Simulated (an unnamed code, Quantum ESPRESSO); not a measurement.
# blue phosphorene, 3 layers, AB stacking: the gap along the path at a withheld member of a series

How the rows were computed: Quantum ESPRESSO 7.5, PBE, GBRV ultrasoft. Cell and atoms are relaxed without a field with a D3(BJ) correction and then held. Sawtooth field with dipole correction, 17 Å of vacuum in the starting cell, Fermi-Dirac smearing of 0.002 Ry; bands along a path at each field. The series steps the field along the normal.

```tsv
field along the normal	gap along the path (eV)
0.05 V/Å	1.015
0.1 V/Å	1.002
0.2 V/Å	0.955
0.4 V/Å	0.768
```

One more run was made and is withheld. What is the gap along the path at 0.3 V/Å?

By hand: The rows at 0.2 V/Å and 0.4 V/Å give a slope of (0.768 − (0.955))/(0.4 − (0.2)) = −0.935, so a straight line gives 0.862 eV. A parabola through these and the row at 0.1 V/Å gives 0.877 eV.

**Check.** 0.877 eV. The line misses by −0.015 and the parabola by 0.000 eV. The parabola does better.

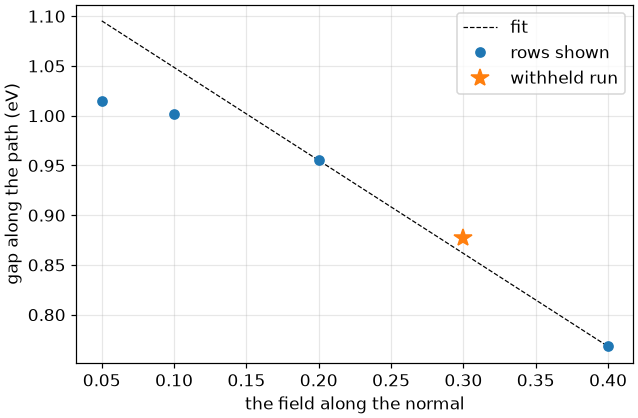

The rows shown, the fit and the withheld run.

Caveats: Ions are held; semilocal gaps are too small; in strong fields empty levels can belong to the vacuum; one stacking. Members without a usable value, or on the other side of zero field or charge, are not listed.

Wall times in the study that this comes from, which may hold more runs than are used here (PBE, P, 6 atoms), all on 4 MPI ranks of Arm Neoverse V1, shared host:

| program | run | k-mesh | cutoff | runs | wall time |
| --- | --- | --- | --- | --- | --- |
| Quantum ESPRESSO's pw.x | SCF | 12×12×1 | 40 Ry | 11 | 81 s to 3.5 min each |
| Quantum ESPRESSO's pp.x | post-processing | – | – | 11 | 0.86 to 0.87 s each |
| Quantum ESPRESSO's pw.x | bands at fixed density | – | 40 Ry | 10 | 46 to 48 s each |

Each time is that of one step. Some steps read the files of earlier runs, which need not all be listed here.

[Logs are printed without paths, hosts, clocks, repeated set-up lines and the standing remarks that a program may print on its own settings, such as how far it seeks lower states.]
